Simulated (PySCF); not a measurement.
```xyz
17

O     2.3241    0.8779    0.6937
C     2.6671   -0.2685    0.0480
O     1.7720   -1.3196   -0.0729
C     0.4491   -1.1271    0.3536
C    -0.3842   -0.2723   -0.6078
C    -1.8783   -0.1666   -0.2793
C    -1.5987    1.3281   -0.1086
O    -0.2131    1.1433   -0.4114
H     1.4528    1.1844    0.3790
H     3.6600   -0.6185    0.2873
H     0.4214   -0.6764    1.3562
H     0.0101   -2.1285    0.3940
H    -0.1441   -0.5498   -1.6397
H    -2.1751   -0.6837    0.6295
H    -2.5518   -0.4259   -1.0904
H    -2.0770    1.9848   -0.8386
H    -1.7412    1.7306    0.8973
```

Geometry: GFN2-xTB.

Level of theory: UKS B3LYP, pcH-1 on C H O, non-relativistic, mean-field spin-orbit, GIAO in PySCF 2.14.0, density-fitted response routines.

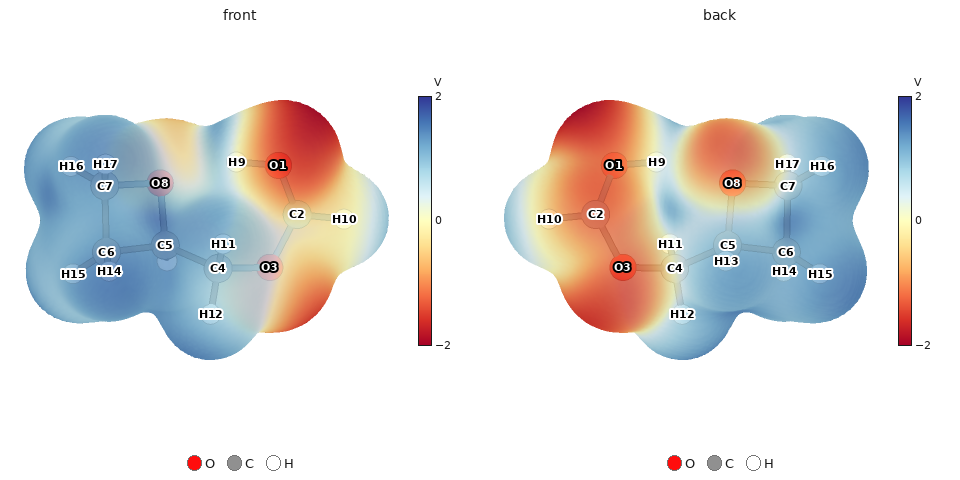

C5H9O3 (SMILES O[CH]OC[C@H]1CCO1) (doublet). The electrostatic potential painted on the density surface at 0.004 e/bohr³, seen from the front and from behind; red is negative and blue positive.

Describe the electrostatic potential map.

The most negative region (about −1.9 V) lies over O1, the most positive (about +1.6 V) over the C and H atoms. O1 is a likely acceptor of a hydrogen bond.

Cost: the PySCF run behind this (17 atoms in its input) took 58 s of wall time on one thread of Intel Xeon Platinum 8581C, with a peak memory of 0.97 GiB. The host was shared, so the time is rough.
